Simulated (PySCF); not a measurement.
```xyz
20

N    -1.8583    2.6757    0.8588
C    -1.5949    1.5653    0.7955
C    -1.2454    0.1699    0.6670
F    -1.3621   -0.4511    1.8953
C    -1.9752   -0.5464   -0.4850
C    -0.6837   -0.4939   -1.3137
C     0.1033   -0.0668   -0.0640
C     1.1110   -1.0444    0.5553
C     2.2363   -0.0257    0.3158
C     1.1930    1.0106   -0.1311
H    -2.2565   -1.5536   -0.1855
H    -2.8425   -0.0284   -0.8884
H    -0.3732   -1.4340   -1.7638
H    -0.7027    0.2815   -2.0777
H     1.2082   -1.9921    0.0287
H     0.9179   -1.2433    1.6074
H     2.9217   -0.3176   -0.4763
H     2.8102    0.2457    1.1983
H     1.3457    1.4387   -1.1201
H     1.0419    1.8207    0.5803
```

Geometry: GFN2-xTB.

Computed with PBE0/pcSseg-1, SCF density, gas phase, non-relativistic in PySCF.

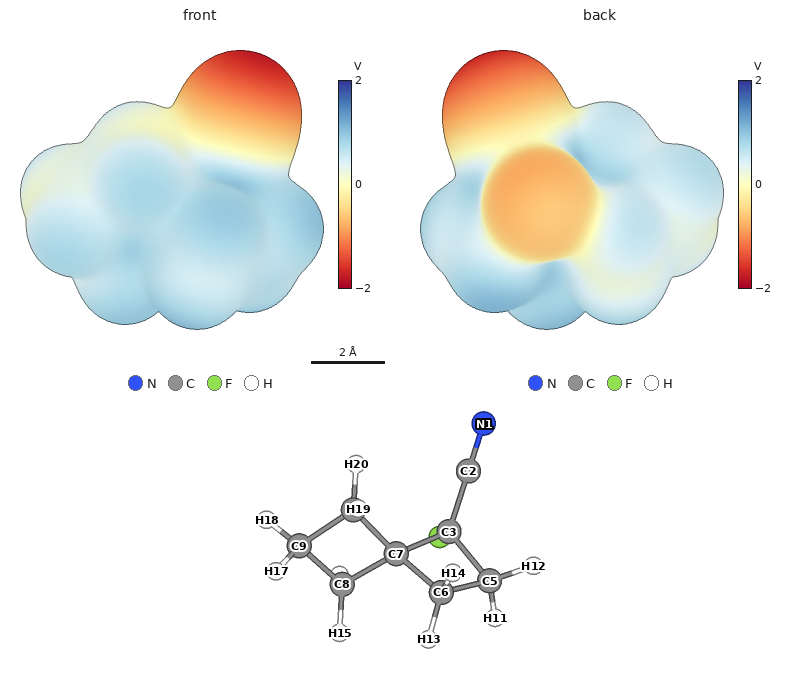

C$_{8}$H$_{10}$FN. The molecular electrostatic potential painted on the density surface at 0.002 e/bohr³, seen from the front and from behind; red is negative and blue positive. The bare structure is drawn below in the same view.

**Describe the electrostatic potential map.**

The most negative region (about −1.7 V) lies over N1, the most positive (about +1.0 V) over H11 and H13. N1 is a likely acceptor of a hydrogen bond.

Time and hardware: the PBE0/pcSseg-1 NMR shielding run behind this (20 atoms in its input) took 57 s (wall time) on one thread of Arm Neoverse V2, with a peak memory of 1 GiB. The host was shared with other jobs.
